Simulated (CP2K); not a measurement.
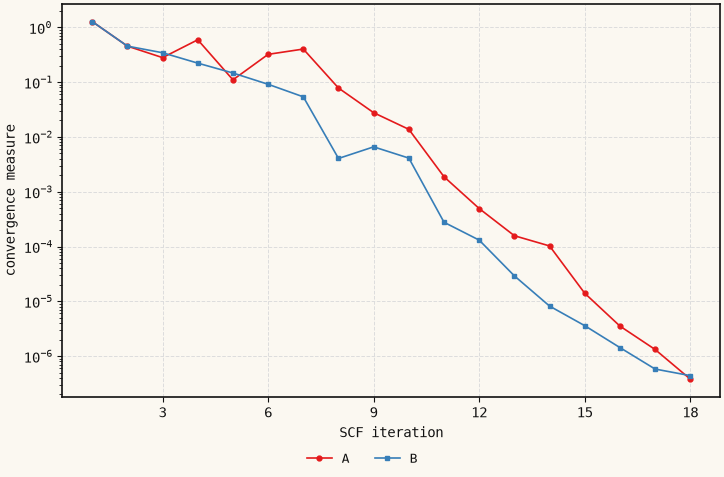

Two SCF runs that differ in one setting.
The run: C3H3S (SMILES C#CC[S-]) (charge −1), by CP2K, RKS APF, jorge-DZP.

A: eps_diis set to 0.5 (from 0.1)
B: usual settings

Question: How did each SCF end?

Answer: Run A converged in 18 iterations. Run B converged in 18 iterations. CP2K mixes the density linearly, with weight alpha, until the error falls below EPS_DIIS, and only then turns to DIIS. That happens at step 7 with the usual settings and at step 3 in the changed run. Both end at the same energy within 1 meV.

Cost: two timed runs behind this (inputs of 7 atoms) needed 1.8 min of wall time each, on one thread of Arm Neoverse V2. The hosts were shared, so the times are rough.
